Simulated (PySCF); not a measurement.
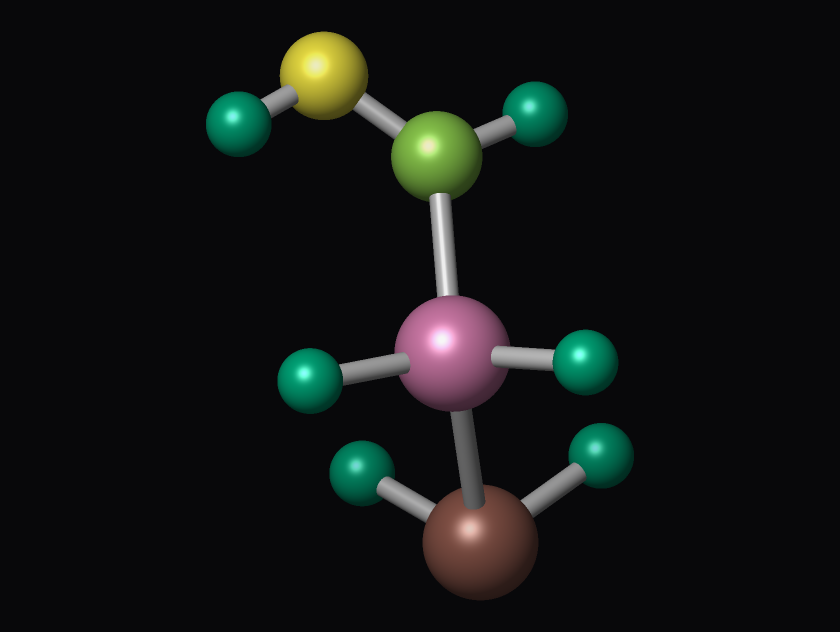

Colours: nitrogen yellow, carbon green, germanium pink, arsenic brown, hydrogen teal.

The geometry was computed by an optimisation with PBE0-D3(BJ)/def2-SVP. No frequency run is at hand to confirm it as a minimum.

### Which formula does it have?

CH6AsGeN, 10 atoms: 1 carbon, 6 hydrogen, 1 arsenic, 1 germanium and 1 nitrogen.

### Name some functional groups or characteristic bonds that it holds.

Among them: imine.

### Count the bonded pairs by element.

2 Ge–H, 2 As–H, 1 N–H, 1 C–N, 1 C–Ge, 1 As–Ge, 1 C–H.

### How many atoms are distinct by symmetry?

10: 1 N, 1 C, 1 Ge, 1 As, 1 H, 1 H, 1 H, 1 H, 1 H, 1 H.

Timing: the PBE0-D3(BJ)/def2-SVP geometry optimisation behind this (10 atoms in its input) took 36 s of wall time on one thread (processor not recorded).
